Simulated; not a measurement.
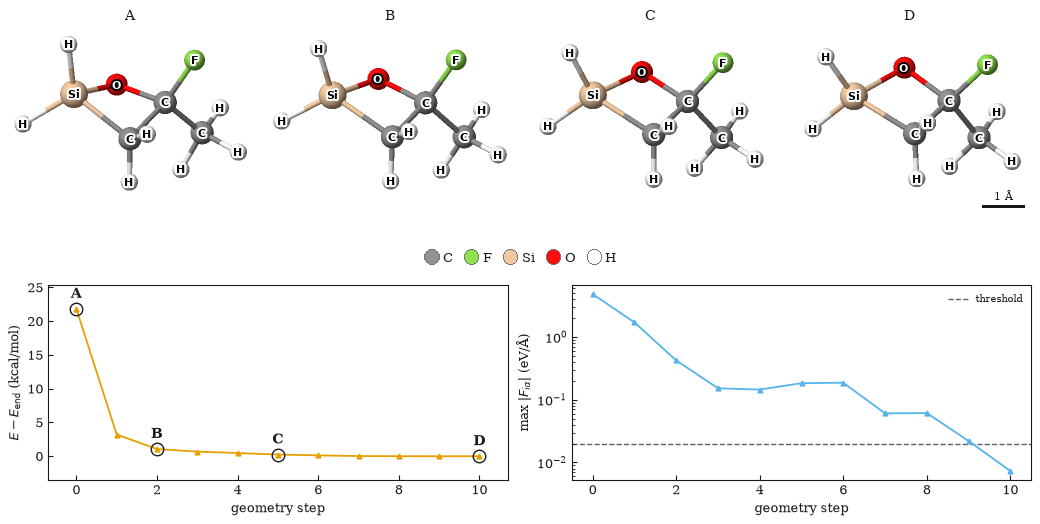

Frames of a relaxation of C₃H₇FOSi, marked on the history of the run. The picture is a ball-and-stick view, seen at a tilt.

The run prepares the start of a later molecular dynamics calculation, from a guessed geometry.

Computed with RKS PBE0/STO-3G.

Input
```yaml
crystal:
  periodic: [false, false, false]
  atoms:
    - { symbol: C, position_ang: [-1.551, -0.183, -0.7795] }
    - { symbol: C, position_ang: [-0.4364, -0.4009, 0.149] }
    - { symbol: F, position_ang: [-0.9127, -1.1317, 1.1839] }
    - { symbol: C, position_ang: [0.4475, 0.8885, 0.5448] }
    - { symbol: Si, position_ang: [1.8302, -0.2454, 0.2498] }
    - { symbol: O, position_ang: [0.6512, -1.0517, -0.5638] }
    - { symbol: H, position_ang: [-2.0214, -1.0799, -1.1129] }
    - { symbol: H, position_ang: [-1.2436, 0.4285, -1.6905] }
    - { symbol: H, position_ang: [-2.3713, 0.4648, -0.2462] }
    - { symbol: H, position_ang: [0.2154, 1.223, 1.5957] }
    - { symbol: H, position_ang: [0.2819, 1.7191, -0.1237] }
    - { symbol: H, position_ang: [2.8859, 0.3056, -0.627] }
    - { symbol: H, position_ang: [2.2447, -0.9717, 1.4352] }
basis:
  gaussian: { orbitals: STO-3G }
hamiltonian:
  xc: pbe0
relax:
  f_tol: 0.02
  max_steps: 40
```

Run as
```bash
dft run input.yaml --threads 1 --pin off --max-ram 2048MiB --backend cpu --events-out ev --progress --plain --runs-dir out
```

Describe the path.

Answer. H13 moves most after the best rigid fit: 0.63 Å. Largest moves by element: H 0.63 Å, O 0.49 Å, F 0.36 Å, C 0.20 Å, Si 0.06 Å. Among the contacts that change: Si5–O6 1.644 → 1.744 Å, C1–C2 1.467 → 1.566 Å, C1–H9 1.173 → 1.098 Å, C4–Si5 1.812 → 1.861 Å. Among the angles between lasting bonds that change: H12–Si5–H13 117.8° → 109.0°, C4–C2–O6 93.9° → 100.5°, C4–Si5–H13 113.5° → 118.3°. Among other motions, torsion angles change about C2–O6 by about 25°, Si5–O6 by about 20°, C4–Si5 by about 20°. After 10 geometry steps the energy has fallen by 21.8 kcal/mol. Largest force component: 4.8 eV/Å at the start, 0.0073 eV/Å at the end. From step 0 to 2: H13 moves most (0.27 Å), energy −20.8 kcal/mol. From step 2 to 5: H12 moves most (0.27 Å), energy −0.82 kcal/mol. From step 5 to 10: H12 moves most (0.19 Å), energy −0.25 kcal/mol.

Limits of the set-up: STO-3G is a minimal basis, so the numbers are rough.

The PBE0/STO-3G relaxation behind this (13 atoms in its input) took 29 s of wall time on one thread of Intel Xeon Platinum 8488C (Sapphire Rapids), with a peak memory of 0.17 GiB. The host was shared, so the time is rough. The program was a development build.
